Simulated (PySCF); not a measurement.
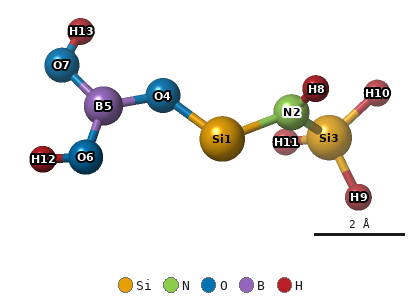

The structure as given in the input (ball-and-stick view, seen at a tilt; atoms are numbered from 1 in the order of the input). Bond lengths as drawn: B–O 1.36 to 1.37 Å, H–N 1.02 Å, H–O 0.96 Å, H–Si 1.49 to 1.50 Å, N–Si 1.74 to 1.75 Å and O–Si 1.69 Å.

BSi2NH6O3: EPR calculation

The run: EPR calculation of BSi2NH6O3, multiplicity 3, SMILES OB(O)O[Si]N[SiH3]. Method and program: UKS BHandHLYP, IGLO-III on B N O Si, pcH-1 on H, non-relativistic, mean-field spin-orbit, GIAO (PySCF 2.14.0).

Input
```
{"job": {"kind": "epr", "xc": "BHandHLYP"}, "charge": 0, "multiplicity": 3}
Si    -0.424428     0.874073    -0.325257
N     -1.597653    -0.254979    -0.925237
Si    -1.296282    -1.397648    -2.221905
O      0.348395     0.432328     1.109055
B      1.357546     1.066713     1.777545
O      1.849181     2.243702     1.301330
O      1.869241     0.524356     2.920229
H     -2.570401    -0.086757    -0.675367
H     -1.304963    -0.769015    -3.579482
H     -2.381763    -2.426791    -2.185176
H      0.033831    -2.032411    -1.998788
H      2.555370     2.587240     1.856846
H      1.433254    -0.305474     3.137115
```

The first line tells a small driver script what to run in PySCF; the rest is the geometry in Å.

Run as:
```bash
OMP_NUM_THREADS=1 python <driver script> task.json out
```

What the program printed
```
UKS, coarse grid
  cycle   1  E = -887.82102097  |g| = 7.20e-01
  cycle   2  E = -887.79842908  |g| = 7.99e-01
  cycle   3  E = -888.01222768  |g| = 6.56e-02
  cycle   4  E = -888.01379881  |g| = 4.35e-02
  cycle   5  E = -888.01459617  |g| = 9.60e-03
  cycle   6  E = -888.01470176  |g| = 3.40e-03
  cycle   7  E = -888.01472942  |g| = 1.97e-03
  cycle   8  E = -888.01473660  |g| = 1.21e-03
  cycle   9  E = -888.01473913  |g| = 3.85e-04
UKS, final grid
  cycle   1  E = -888.01474482  |g| = 2.56e-04
  cycle   2  E = -888.01474491  |g| = 1.96e-04
  cycle   3  E = -888.01474494  |g| = 1.07e-04
  cycle   4  E = -888.01474497  |g| = 5.09e-05
  cycle   5  E = -888.01474497  |g| = 6.61e-06
E = -888.01474497 Eh   <S^2> = 2.0043 (exact 2.0000)
g shifts (ppm)      1          2          3
  rmc          -173       -173       -173
  gc             47         20         38
  oz_so       -2222       -817       -100
  total       -2348       -970       -234
hyperfine (MHz)  atom isotope    a_iso     a_fc   dipolar eigenvalues
    0  29Si    -761.51    -762.90    -82.03      5.10     76.93
    1   14N      22.64      22.64     -4.41     -3.32      7.73
    2  29Si     -22.09     -22.09     -2.47      1.04      1.43
    3   17O     -33.33     -33.31    -13.74     -0.86     14.60
    4   11B      -3.11      -3.11     -1.12     -0.49      1.61
    5   17O      -0.71      -0.71     -0.70      0.02      0.68
    6   17O      -1.00      -1.01     -0.83      0.06      0.77
    7    1H      29.32      29.32     -7.36     -2.07      9.43
    8    1H      -1.02      -1.02     -1.57     -1.15      2.73
    9    1H      10.41      10.41     -1.16     -0.79      1.95
   10    1H       1.92       1.92     -2.15     -1.10      3.25
   11    1H      -0.26      -0.26     -1.21     -1.00      2.21
   12    1H      -0.40      -0.40     -1.40     -0.85      2.25
zero-field splitting (cm-1)  D = -0.1164  E = -0.0241  (spin-spin -0.2117, spin-orbit -0.1215)
```

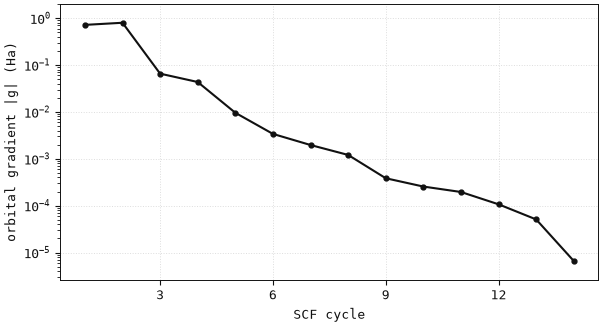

Convergence of the self-consistent field: orbital gradient |g| against the SCF cycle. All cycles printed in the log are drawn one after another.

Key numbers

| quantity | value |
| --- | --- |
| outcome | converged |
| total energy | −888.014745 hartree |
| ⟨S²⟩ | 2.004 |
| isotropic g | 2.0011 |
| hardware | 1 CPU thread, shared host |
| wall time | 3.2 min |
| peak memory | 1.2 GiB |

Hardware used: one thread of Arm Neoverse V1. The machine was shared with other jobs.
